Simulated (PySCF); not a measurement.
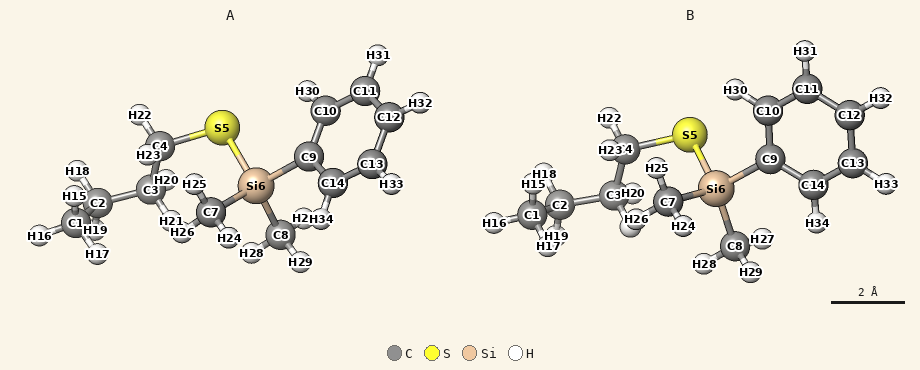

Two geometries of C12H20SSi, drawn at one scale. One is the start of a relaxation, the other its converged end. The picture is a ball-and-stick view, seen at a tilt.

Method: PBE0-D3(BJ)/def2-SVP geometry optimisation, gas phase in PySCF. 

Q: Which of the two is the end point?

A: Structure B is the relaxed one. The start comes from GFN2-xTB. Its atoms were then displaced at random by about 0.01 Å. Over 15 geometry steps the energy falls by 6.71 kcal/mol. The largest moves after the best rigid fit, 1.70 Å, are those of H33 and H34. By element the largest moves are H 1.70 Å, C 0.97 Å, S 0.35 Å, Si 0.11 Å. Near-neighbour distances that change, for instance: C4–S5 1.790 → 1.829 Å, C1–H15 1.064 → 1.101 Å, C3–C4 1.551 → 1.520 Å, Si6–C7 1.909 → 1.880 Å. Among the angles between lasting bonds that change: C2–C1–H16 107.1° → 111.4°, H15–C1–H17 111.5° → 107.4°, C12–C13–H33 117.1° → 120.1°. Among other motions, torsion angles change about Si6–C9 by about 55°. Cost: 8.8 min on 2 threads of AMD EPYC 7R13 Processor, with other jobs on the host.
